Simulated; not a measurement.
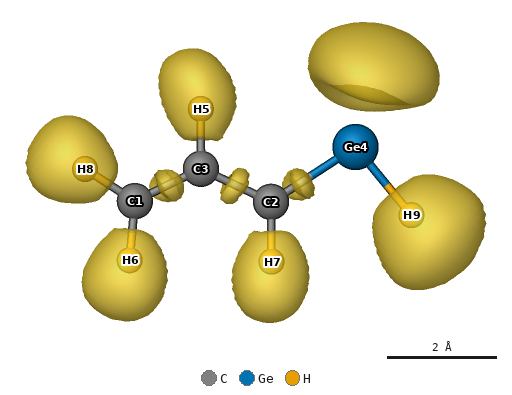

Figure. C₃H₅Ge (charge −1). Isosurface of the electron localisation function at 0.85 (yellow), seen at a tilt. Only the valence region is drawn (cores and ρ < 0.01 e/Å³ removed).

Geometry: PBE0-D3(BJ)/def2-SVPD.

The calculation used isolated molecule in a Gaussian basis; Kohn-Sham density functional theory, functional PBE0.

```
atom    x (Å)    y (Å)    z (Å)
   C  -0.7741  -0.1342  -1.5731
   C   1.1255   0.4333  -0.0161
   C  -0.2350   0.1511  -0.3540
  Ge   1.6570   0.8024   1.7353
   H  -0.9381   0.1689   0.4949
   H  -0.1542  -0.1744  -2.4745
   H   1.8323   0.4170  -0.8592
   H  -1.8429  -0.3322  -1.6906
   H   3.2321   1.0147   1.4113
```

Identify the bonds, lone pairs and shells in this picture.

The surface consists of two regions between bonded C–C atoms (shared pairs), five regions around hydrogen nuclei, one lobe of the valence shell of C pointing towards Ge (polar bonds) and one lobe on Ge, pointing away from the bonds (lone pairs). Profiles from the grid: C–C (1.36 Å): the ELF peaks at about 0.95 between the atoms, as expected for a covalent bond. C–Ge (1.87 Å): the ELF peaks at about 0.90 in the valence shell of C, 0.7 Å from its nucleus, and is about 0.55 at the midpoint.

Timing: the run behind this (9 atoms in its input) took 12 s of wall time on 2 threads of Intel Xeon at 2.5 GHz (Skylake/Cascade Lake). Launch command: `dft run input.yaml --threads 2 --pin off --max-ram 4350MiB --events-out events.jsonl --progress --plain --runs-dir runs`. The host was shared, so the time is rough. The program was a development build.
